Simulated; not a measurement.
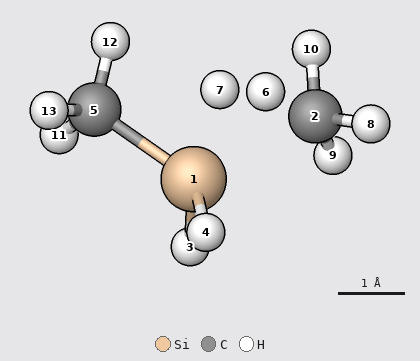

Fig. 1: The structure as given in the input (ball-and-stick view, seen at a tilt; atoms are numbered from 1 in the order of the input).

# Run report: C$_{2}$H$_{10}$Si, geometry relaxation

C$_{2}$H$_{10}$Si, computed with RKS revPBE-D4/def2-SVP.

The input holds or restrains some coordinates. It belongs to a series of runs on one base structure; here: pulled along the bonds that form and break, towards end B. Figures and captions count atoms from 1; the log counts them from 0 in places.

## The input
```yaml
crystal:
  periodic: [false, false, false]
  atoms:
    - { symbol: Si, position_ang: [-0.8141, 0.0618, 0.1161] }
    - { symbol: C, position_ang: [0.7314, -1.3842, 0.594] }
    - { symbol: H, position_ang: [-1.6944, -0.8304, -0.6984] }
    - { symbol: H, position_ang: [-1.6447, 0.3336, 1.275] }
    - { symbol: C, position_ang: [-0.2454, 1.3376, -1.1598] }
    - { symbol: H, position_ang: [0.7331, -0.054, 1.049] }
    - { symbol: H, position_ang: [0.4749, 0.8777, 1.2163] }
    - { symbol: H, position_ang: [0.8168, -1.6877, 1.6366] }
    - { symbol: H, position_ang: [0.3404, -2.2678, 0.0864] }
    - { symbol: H, position_ang: [1.7182, -1.2223, 0.1583] }
    - { symbol: H, position_ang: [-0.6871, 1.1412, -2.1307] }
    - { symbol: H, position_ang: [0.8317, 1.3636, -1.2831] }
    - { symbol: H, position_ang: [-0.5608, 2.3309, -0.8596] }
basis:
  gaussian: { orbitals: def2-SVP }
hamiltonian:
  xc: revpbe
  dispersion: d4
relax:
  f_tol: 0.15
  max_steps: 25
  restrain:
    - { distance: [0, 6], at: 1.42, k: 30.0 }
    - { distance: [5, 1], at: 1.07, k: 30.0 }
    - { distance: [0, 1], at: 3.17, k: 30.0 }
    - { distance: [5, 6], at: 1.92, k: 30.0 }
```

Hardware: 2 threads of Arm Neoverse V2, 24 GiB of memory available, shared host.

Launched with:
```bash
dft run input.yaml --threads 2 --pin off --max-ram 3072MiB --backend cpu --events-out ev --progress --plain --runs-dir out
```

## What the program printed
```
The last accepted step is kept in [file] (removed where the run ends without a failure and the disk answers)
Engine: dft, aarch64-unknown-linux-gnu
Functional definition: revPBE
  parameter kappa = 1.245
  parameter beta = 0.06672455060314922
  exchange = pbe_x(kappa = kappa, mu = beta*pi^2/3)
  correlation = pbe_c(beta = beta)
1092 factors; their error is unknown
mean field evaluation 1: about -10093.7312 eV, gradient 6.8e1 eV
mean field evaluation 2: about -10077.8156 eV, gradient 9.5e1 eV
mean field evaluation 4: about -10105.1425 eV, gradient 5.2e0 eV
mean field evaluation 8: about -10105.2239 eV, gradient 2.4e-1 eV
mean field evaluation 16: about -10105.1712 eV, gradient 2.4e-4 eV
mean field -10105.17121347 eV, -371.3581925641 hartree, gradient 9.3e-6 eV, S^2 0.000000; 0 other end points of the search recorded, 0 dependent functions left out
the calculation of the forces begins
reference -10105.17125952 eV, -371.3581942561 hartree; 18, 18 occupied and 78, 78 virtual orbitals, 1092 factors
relax step   1: F+E_penalty+E_count = -10105.92854608 eV  Δ(F+E_penalty+E_count) = +0.000e0 eV  max|allowed force component| = 2.704e0 eV/Å  E_restraint = 33.10577291 eV  max|allowed force component, restraints' pulls added| = 3.357e1 eV/Å  Δτ_max = 0.0000 Å  (28 SCF iters, accepted)
  distance Si 0 - H 6 = 1.8809 Å
  distance H 5 - C 1 = 1.4059 Å
  distance Si 0 - C 1 = 2.1698 Å
  distance H 5 - H 6 = 0.9812 Å
these checks for a lower state are left out or cut short: starts, cluster_reference, orbital_swaps, neighbouring_geometries, increment
1092 factors; their error is unknown
mean field -10104.21760265 eV, -371.3231480127 hartree, gradient 1.5e-5 eV, S^2 0.000000; 0 other end points of the search recorded, 0 dependent functions left out
[... from here on the field's lines of each further geometry are left out, up to the last ...]
relax step   2: F+E_penalty+E_count = -10104.93294663 eV  Δ(F+E_penalty+E_count) = +9.956e-1 eV  max|allowed force component| = 2.211e0 eV/Å  E_restraint = 16.30921901 eV  max|allowed force component, restraints' pulls added| = 2.266e1 eV/Å  Δτ_max = 0.1950 Å  (32 SCF iters, accepted)
relax step   3: F+E_penalty+E_count = -10104.73012343 eV  Δ(F+E_penalty+E_count) = +2.028e-1 eV  max|allowed force component| = 2.847e0 eV/Å  E_restraint = 5.31458334 eV  max|allowed force component, restraints' pulls added| = 1.145e1 eV/Å  Δτ_max = 0.1949 Å  (34 SCF iters, accepted)
relax step   4: F+E_penalty+E_count = -10105.31397788 eV  Δ(F+E_penalty+E_count) = -5.839e-1 eV  max|allowed force component| = 3.357e0 eV/Å  E_restraint = 0.31979619 eV  max|allowed force component, restraints' pulls added| = 2.650e0 eV/Å  Δτ_max = 0.1948 Å  (33 SCF iters, accepted)
relax step   5: F+E_penalty+E_count = -10106.74322123 eV  Δ(F+E_penalty+E_count) = -1.429e0 eV  max|allowed force component| = 1.503e0 eV/Å  E_restraint = 0.07581491 eV  max|allowed force component, restraints' pulls added| = 1.173e0 eV/Å  Δτ_max = 0.1965 Å  (27 SCF iters, accepted)
relax step   6: F+E_penalty+E_count = -10107.49519732 eV  Δ(F+E_penalty+E_count) = -7.520e-1 eV  max|allowed force component| = 9.650e-1 eV/Å  E_restraint = 0.03099961 eV  max|allowed force component, restraints' pulls added| = 6.839e-1 eV/Å  Δτ_max = 0.1938 Å  (26 SCF iters, accepted)
relax step   7: F+E_penalty+E_count = -10107.97302971 eV  Δ(F+E_penalty+E_count) = -4.778e-1 eV  max|allowed force component| = 1.005e0 eV/Å  E_restraint = 0.02685050 eV  max|allowed force component, restraints' pulls added| = 5.243e-1 eV/Å  Δτ_max = 0.1950 Å  (26 SCF iters, accepted)
relax step   8: F+E_penalty+E_count = -10108.25837926 eV  Δ(F+E_penalty+E_count) = -2.853e-1 eV  max|allowed force component| = 1.349e0 eV/Å  E_restraint = 0.03157155 eV  max|allowed force component, restraints' pulls added| = 4.680e-1 eV/Å  Δτ_max = 0.1950 Å  (27 SCF iters, accepted)
relax step   9: F+E_penalty+E_count = -10108.44473172 eV  Δ(F+E_penalty+E_count) = -1.864e-1 eV  max|allowed force component| = 1.498e0 eV/Å  E_restraint = 0.04240470 eV  max|allowed force component, restraints' pulls added| = 3.999e-1 eV/Å  Δτ_max = 0.1949 Å  (26 SCF iters, accepted)
relax step  10: F+E_penalty+E_count = -10108.54959306 eV  Δ(F+E_penalty+E_count) = -1.049e-1 eV  max|allowed force component| = 1.462e0 eV/Å  E_restraint = 0.03775866 eV  max|allowed force component, restraints' pulls added| = 3.628e-1 eV/Å  Δτ_max = 0.1999 Å  (26 SCF iters, accepted)
relax step  11: F+E_penalty+E_count = -10108.65031326 eV  Δ(F+E_penalty+E_count) = -1.007e-1 eV  max|allowed force component| = 1.318e0 eV/Å  E_restraint = 0.10518986 eV  max|allowed force component, restraints' pulls added| = 1.172e0 eV/Å  Δτ_max = 0.1952 Å  (25 SCF iters, accepted)
relax step  12: F+E_penalty+E_count = -10108.67517839 eV  Δ(F+E_penalty+E_count) = -2.487e-2 eV  max|allowed force component| = 9.295e-1 eV/Å  E_restraint = 0.03397762 eV  max|allowed force component, restraints' pulls added| = 2.204e-1 eV/Å  Δτ_max = 0.1992 Å  (25 SCF iters, accepted)
relax step  13: F+E_penalty+E_count = -10108.70160730 eV  Δ(F+E_penalty+E_count) = -2.643e-2 eV  max|allowed force component| = 9.369e-1 eV/Å  E_restraint = 0.02758072 eV  max|allowed force component, restraints' pulls added| = 7.610e-2 eV/Å  Δτ_max = 0.1883 Å  (26 SCF iters, accepted)
relax step  14: F+E_penalty+E_count = -10108.71827555 eV  Δ(F+E_penalty+E_count) = -1.667e-2 eV  max|allowed force component| = 8.630e-1 eV/Å  E_restraint = 0.03246735 eV  max|allowed force component, restraints' pulls added| = 4.567e-1 eV/Å  Δτ_max = 0.1951 Å  (26 SCF iters, accepted)
relax step  15: F+E_penalty+E_count = -10108.72655183 eV  Δ(F+E_penalty+E_count) = -8.276e-3 eV  max|allowed force component| = 9.873e-1 eV/Å  E_restraint = 0.02341116 eV  max|allowed force component, restraints' pulls added| = 1.044e-1 eV/Å  Δτ_max = 0.1604 Å  (26 SCF iters, accepted)
relax step  16: F+E_penalty+E_count = -10108.73104240 eV  Δ(F+E_penalty+E_count) = -4.491e-3 eV  max|allowed force component| = 9.096e-1 eV/Å  E_restraint = 0.02922541 eV  max|allowed force component, restraints' pulls added| = 3.206e-1 eV/Å  Δτ_max = 0.1666 Å  (26 SCF iters, rejected (line search))
the calculation of the forces begins
reference -10108.10074776 eV, -371.4658509632 hartree; 18, 18 occupied and 78, 78 virtual orbitals, 1092 factors
relax step  17: F+E_penalty+E_count = -10108.73031823 eV  Δ(F+E_penalty+E_count) = -3.766e-3 eV  max|allowed force component| = 8.981e-1 eV/Å  E_restraint = 0.02306298 eV  max|allowed force component, restraints' pulls added| = 1.242e-1 eV/Å  Δτ_max = 0.0828 Å  (26 SCF iters, accepted)
```

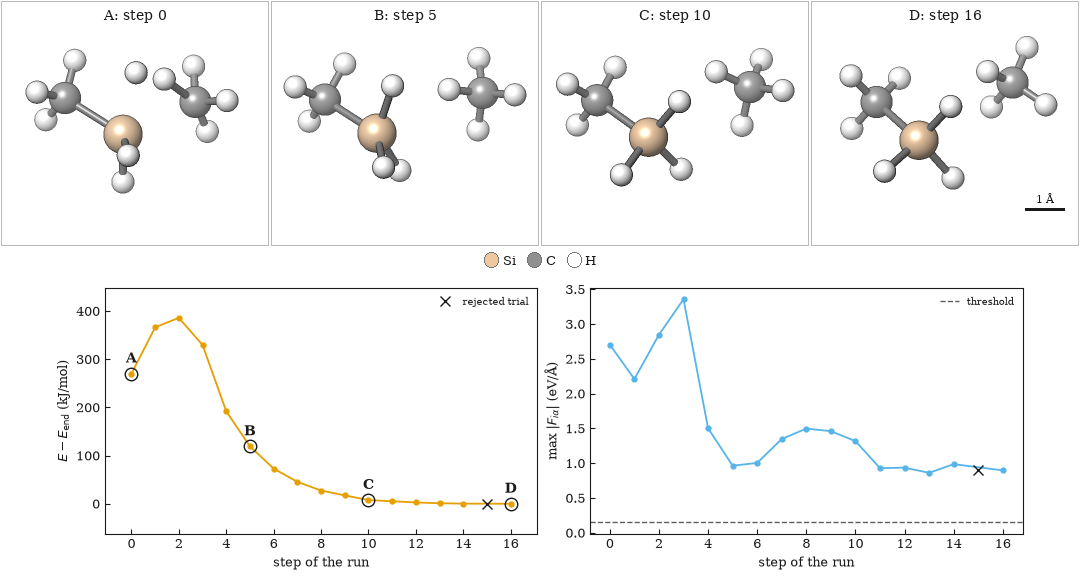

Fig. 2: Frames of the restrained relaxation (ball-and-stick view, seen at a tilt) above the curves, on which the letters mark them (the first geometry is step 0 here and step 1 in the log).

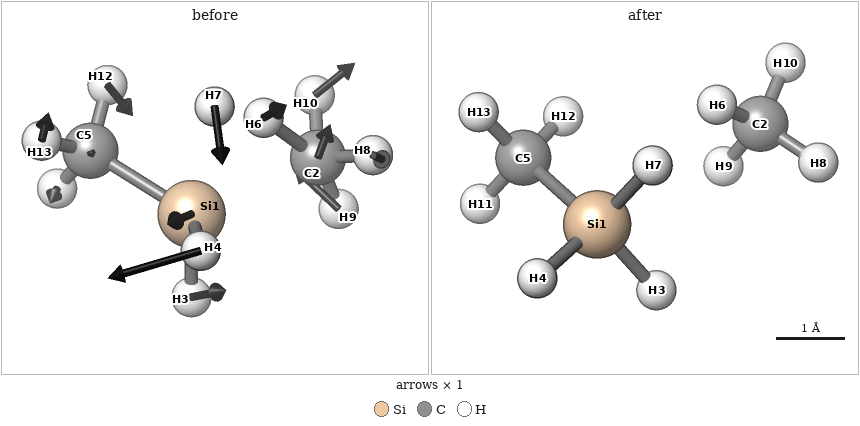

Fig. 3: Before (left) and after (right) the restrained relaxation, at one scale (ball-and-stick view, seen at a tilt). The black arrows give the displacements, at true length. Over 16 geometry steps the energy falls by 270.3 kJ/mol. The largest force component goes from 2.7 to 0.9 eV/Å. The line search rejected the trial step at point 15 (counted from 0) and went back. The largest move after the best rigid fit is that of H4, 1.45 Å. By element the largest moves are H 1.45 Å, Si 0.66 Å, C 0.57 Å. Distances before and after: Si1–H7 1.881 → 1.452 Å, C2–H6 1.406 → 1.087 Å, Si1–H4 1.451 → 1.511 Å, C5–H11 1.085 → 1.109 Å. New bonds form: C2–H6 (1.41 → 1.09 Å), Si1–H7 (1.88 → 1.45 Å). Among the angles that change: H6–C2–H9 156.5° → 110.8°, H6–C2–H8 87.3° → 108.8°, H6–C2–H10 89.3° → 109.8°. (Atoms are counted from 1 in the order of the input.)

```
  distance Si 0 - H 6 = 1.4515 Å
  distance H 5 - C 1 = 1.0869 Å
  distance Si 0 - C 1 = 3.1845 Å
  distance H 5 - H 6 = 1.9271 Å
1092 factors; their error is unknown
mean field -10108.10070098 eV, -371.4658492443 hartree, gradient 1.6e-5 eV, S^2 0.000000; 1 other end points of the search recorded, 0 dependent functions left out
the calculation of the forces begins
reference -10108.10074776 eV, -371.4658509632 hartree; 18, 18 occupied and 78, 78 virtual orbitals, 1092 factors
Total energy: -10108.73036501 eV, -371.4889889705 hartree
Atom 0 at    -1.202853     0.549829     0.382085 Å, force    -0.898102     0.191389    -0.770226 eV/Å
Atom 1 at     1.289973    -1.424170     0.555100 Å, force     0.379197    -0.863572    -0.198612 eV/Å
Atom 2 at    -1.632296    -0.877225     0.177106 Å, force     0.012871     0.009576     0.005654 eV/Å
Atom 3 at    -2.451674     1.358705     0.642589 Å, force     0.007412    -0.001149    -0.006199 eV/Å
Atom 4 at    -0.332909     1.257234    -1.146921 Å, force     0.000253     0.009550    -0.018680 eV/Å
Atom 5 at     1.133474    -0.415300     0.927964 Å, force     0.091033     0.410597     0.129187 eV/Å
Atom 6 at    -0.355592     0.633438     1.557682 Å, force     0.380000     0.182466     0.833587 eV/Å
Atom 7 at     0.929292    -2.145844     1.316758 Å, force     0.028706     0.047429    -0.070720 eV/Å
Atom 8 at     0.731331    -1.585511    -0.387462 Å, force     0.053961     0.020442     0.074689 eV/Å
Atom 9 at     2.370279    -1.593417     0.370587 Å, force    -0.048026    -0.003017     0.013895 eV/Å
Atom 10 at    -1.006034     1.212316    -2.027688 Å, force     0.004676     0.003907     0.005870 eV/Å
Atom 11 at     0.596977     0.708614    -1.393789 Å, force    -0.006462    -0.004501     0.009291 eV/Å
Atom 12 at    -0.069967     2.321332    -0.973912 Å, force    -0.005519    -0.003118    -0.007736 eV/Å
Dipole moment:     0.128363     0.018147    -0.104585 e Å
```

## Trajectory as extended XYZ (Å, eV, eV/Å), 8 of the 17 frames kept, from step=1 to step=17
```
13
Properties=species:S:1:pos:R:3:forces:R:3 step=1 energy=-10105.92855
Si   -0.8141    0.0618    0.1161    1.4555  -1.8518  -0.9103
C     0.7314   -1.3842    0.5940   -1.5637  -0.6532  -1.1350
H    -1.6944   -0.8304   -0.6984   -0.4625  -0.4192  -0.3611
H    -1.6447    0.3336    1.2750   -0.3336   0.2935   0.8539
C    -0.2454    1.3376   -1.1598   -0.1723  -0.2708   0.5655
H     0.7331   -0.0540    1.0490   -0.5287   2.7042   0.6306
H     0.4749    0.8777    1.2163    1.0489   0.1043   0.6272
H     0.8168   -1.6877    1.6366    0.0492  -0.0139   0.7417
H     0.3404   -2.2678    0.0864   -0.2999  -0.6916  -0.4300
H     1.7182   -1.2223    0.1583    0.5528   0.3350  -0.2321
H    -0.6871    1.1412   -2.1307   -0.4058  -0.3202  -0.6808
H     0.8317    1.3636   -1.2831    0.8442  -0.0278   0.0414
H    -0.5608    2.3309   -0.8596   -0.1841   0.8116   0.2890
13
Properties=species:S:1:pos:R:3:forces:R:3 step=3 energy=-10104.73012
Si   -0.9065    0.3723    0.1529    1.6639  -1.9477   0.1722
C     0.9414   -1.5516    0.6710   -1.7475   1.0330  -0.7295
H    -1.6791   -0.8183   -0.6856    0.8687   0.4292   0.7025
H    -1.6865    0.3491    1.3181   -2.2006   0.4925   1.4661
C    -0.2472    1.3646   -1.1827   -0.3830   1.0403  -1.4574
H     0.8061   -0.4278    0.9658   -1.9355  -0.3467  -1.3190
H     0.2209    1.0790    1.1262   -0.0490  -0.3804  -0.1029
H     0.8439   -1.7206    1.6970    1.1514  -1.6294   2.4205
H     0.3330   -2.2710    0.0803   -0.3328   0.9038   0.0691
H     1.7869   -1.2303    0.1452    2.8471  -0.6042  -0.5943
H    -0.6956    1.1376   -2.1481   -0.2807  -0.0020  -0.7214
H     0.8435    1.3615   -1.2791    0.3218  -0.1222   0.2482
H    -0.5610    2.3556   -0.8607    0.0763   1.1337  -0.1541
13
Properties=species:S:1:pos:R:3:forces:R:3 step=6 energy=-10107.49520
Si   -1.0234    0.5680    0.2117   -0.9650  -0.8047  -0.5004
C     1.1227   -1.6934    0.7394   -0.4487  -0.0897  -0.3323
H    -1.4079   -0.7812   -0.4503    0.6029   0.2079   0.6127
H    -2.1200    0.6248    1.2735   -0.4940   0.6839  -0.6701
C    -0.3748    1.5388   -1.2766   -0.2292   0.5372   0.3069
H     0.7442   -0.6784    0.8411   -0.2222   0.4429   0.0064
H     0.0225    1.0648    1.0972    0.9434  -0.3667   0.8546
H     1.1339   -2.0438    1.7888    0.5153  -0.4453  -0.1863
H     0.3827   -2.2580    0.1131    0.5394   0.0974   0.3493
H     2.0836   -1.5378    0.2133    0.2282  -0.6049   0.2927
H    -0.7647    1.2373   -2.2571   -0.2369   0.1699  -0.2630
H     0.7281    1.3467   -1.2514   -0.3486  -0.0003  -0.0008
H    -0.5269    2.6122   -1.0426    0.1154   0.1723  -0.4696
13
Properties=species:S:1:pos:R:3:forces:R:3 step=8 energy=-10108.25838
Si   -1.0222    0.5866    0.2443   -1.3495   0.3147  -0.7006
C     1.1431   -1.7163    0.7304    0.9547  -0.9672   0.1614
H    -1.2354   -0.8126   -0.2706    0.1946   0.0228   0.2973
H    -2.3012    0.8625    1.0238   -0.0590   0.3014  -0.4680
C    -0.4377    1.5891   -1.2637    0.2185   0.1004   0.1282
H     0.8099   -0.6980    0.8413   -0.1071   0.6089   0.1114
H    -0.0214    0.9820    1.2233    0.6912  -0.1993   0.7630
H     1.2215   -2.1533    1.7546    0.0592  -0.0186  -0.3148
H     0.4235   -2.2891    0.1189    0.0840  -0.0230   0.0226
H     2.1465   -1.6878    0.2408   -0.2313  -0.2127   0.1565
H    -0.8525    1.2881   -2.2443   -0.1621   0.0559   0.0442
H     0.6598    1.3628   -1.2840   -0.2530   0.0937  -0.1117
H    -0.5337    2.6861   -1.1148   -0.0402  -0.0770  -0.0896
13
Properties=species:S:1:pos:R:3:forces:R:3 step=10 energy=-10108.54959
Si   -1.0563    0.5584    0.2525   -1.4617   0.6076  -0.6787
C     1.1951   -1.6728    0.7115    0.9439  -1.0124  -0.0862
H    -1.2524   -0.8653   -0.1522   -0.0043  -0.0524   0.0858
H    -2.4188    1.0251    0.7565    0.1641   0.0431  -0.2172
C    -0.4165    1.5653   -1.2263    0.2710  -0.0817  -0.0031
H     1.0487   -0.5997    0.7874    0.0055   0.4012   0.0253
H    -0.1479    0.8014    1.3604    0.4955   0.0120   0.7537
H     1.2719   -2.0961    1.7370   -0.0300   0.0482  -0.1303
H     0.3634   -2.1585    0.1687    0.1168   0.0665   0.0543
H     2.1579   -1.8598    0.1726   -0.2932  -0.0419   0.1688
H    -0.9176    1.3213   -2.1868   -0.0166  -0.0031   0.1139
H     0.6682    1.3217   -1.3309   -0.1688   0.0800  -0.1118
H    -0.4956    2.6590   -1.0503   -0.0221  -0.0671   0.0255
13
Properties=species:S:1:pos:R:3:forces:R:3 step=12 energy=-10108.67518
Si   -1.1486    0.5231    0.2964   -0.9295   0.3515  -0.6939
C     1.2608   -1.5457    0.6374    0.5703  -0.8866   0.0389
H    -1.5104   -0.8914   -0.0428   -0.0044  -0.0429   0.0082
H    -2.4516    1.2143    0.6643    0.1594  -0.0055  -0.0871
C    -0.3471    1.4314   -1.1688   -0.0794  -0.0054  -0.0235
H     1.1814   -0.4606    0.6754    0.1273   0.3523  -0.0898
H    -0.2640    0.5730    1.4472    0.3141   0.1160   0.8416
H     1.1293   -1.9423    1.6663   -0.0168   0.0291  -0.1052
H     0.4892   -1.9815   -0.0224    0.0263   0.0619   0.0139
H     2.2657   -1.8384    0.2630   -0.1010   0.0337   0.0550
H    -0.9854    1.3121   -2.0693    0.0441   0.0609  -0.0085
H     0.6804    1.0940   -1.4261   -0.1294  -0.0772   0.1176
H    -0.2997    2.5121   -0.9203    0.0189   0.0121  -0.0671
13
Properties=species:S:1:pos:R:3:forces:R:3 step=15 energy=-10108.72655
Si   -1.2074    0.5409    0.3714   -0.9873   0.2196  -0.7308
C     1.2917   -1.4235    0.5589    0.4336  -0.7729  -0.1341
H    -1.6455   -0.8799    0.1433    0.0066   0.0085   0.0133
H    -2.4494    1.3625    0.6274    0.0001  -0.0284   0.0257
C    -0.3334    1.2648   -1.1399    0.0786  -0.0531  -0.0583
H     1.1456   -0.3999    0.8960    0.1347   0.3924   0.1112
H    -0.3645    0.6037    1.5513    0.3663   0.1692   0.8367
H     0.9835   -2.1113    1.3690   -0.0250  -0.0150  -0.0040
H     0.6821   -1.6254   -0.3386   -0.0090  -0.0143  -0.0334
H     2.3593   -1.6001    0.3208   -0.0168   0.0253   0.0043
H    -0.9917    1.2312   -2.0307   -0.0313   0.0023  -0.0048
H     0.5966    0.7147   -1.3782    0.0396  -0.0138  -0.0261
H    -0.0670    2.3224   -0.9505    0.0100   0.0803   0.0004
13
Properties=species:S:1:pos:R:3:forces:R:3 step=17 energy=-10108.73032
Si   -1.2029    0.5498    0.3821   -0.8981   0.1914  -0.7702
C     1.2900   -1.4242    0.5551    0.3792  -0.8636  -0.1986
H    -1.6323   -0.8772    0.1771    0.0129   0.0096   0.0057
H    -2.4517    1.3587    0.6426    0.0074  -0.0011  -0.0062
C    -0.3329    1.2572   -1.1469    0.0003   0.0095  -0.0187
H     1.1335   -0.4153    0.9280    0.0910   0.4106   0.1292
H    -0.3556    0.6334    1.5577    0.3800   0.1825   0.8336
H     0.9293   -2.1458    1.3168    0.0287   0.0474  -0.0707
H     0.7313   -1.5855   -0.3875    0.0540   0.0204   0.0747
H     2.3703   -1.5934    0.3706   -0.0480  -0.0030   0.0139
H    -1.0060    1.2123   -2.0277    0.0047   0.0039   0.0059
H     0.5970    0.7086   -1.3938   -0.0065  -0.0045   0.0093
H    -0.0700    2.3213   -0.9739   -0.0055  -0.0031  -0.0077
```

## Key numbers

- outcome: converged under the restraints of the input
- total energy: −10108.7304 eV
- mean-field energy: −10108.1007 eV
- largest force (length of the vector) at the end, held atoms and coordinates included: 1.199 eV/Å
- wall time: 23 s (CPU time 44 s)
- peak memory: 0.12 GiB
